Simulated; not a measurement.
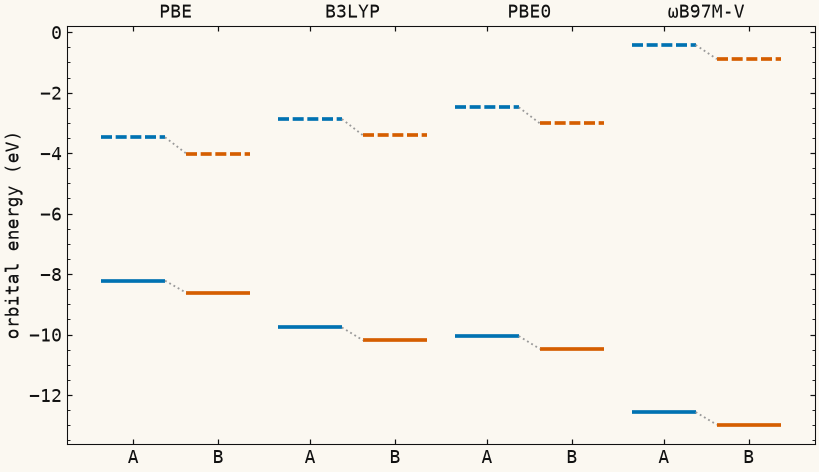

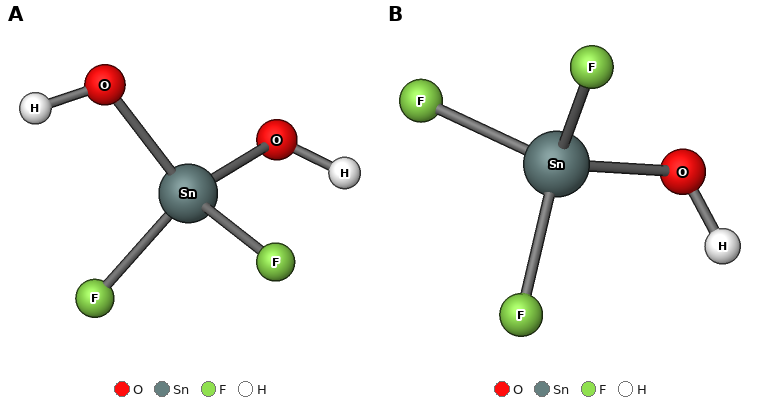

One change: A, SnH₂O₂F₂ (SMILES [OH][Sn]([OH])([F])[F]), becomes B, SnHOF₃ (SMILES [OH][Sn]([F])([F])[F]). OH on Sn is replaced by F. HOMO (solid) and LUMO (dashed) computed in def2-TZVPP at PBE0-D4/def2-TZVP geometries, both minima by their frequencies, gas phase.

### What does the change do to HOMO and LUMO?

PBE: the HOMO falls by 0.40 eV, the LUMO falls by 0.54 eV, and the separation goes from 4.74 to 4.60 eV. B3LYP: the HOMO falls by 0.43 eV, the LUMO falls by 0.54 eV, and the separation goes from 6.89 to 6.78 eV. PBE0: the HOMO falls by 0.43 eV, the LUMO falls by 0.54 eV, and the separation goes from 7.57 to 7.46 eV. ωB97M-V: the HOMO falls by 0.42 eV, the LUMO falls by 0.47 eV, and the separation goes from 12.14 to 12.09 eV.

### Do the functionals agree on the effect?

They agree on the direction for both levels; the HOMO shift lies between −0.43 and −0.40 eV and the LUMO shift between −0.54 and −0.47 eV, while the separations themselves differ by up to 7.5 eV between functionals.

Note: core potentials past krypton; spin-orbit coupling is left out, and with Sn it can shift these values.
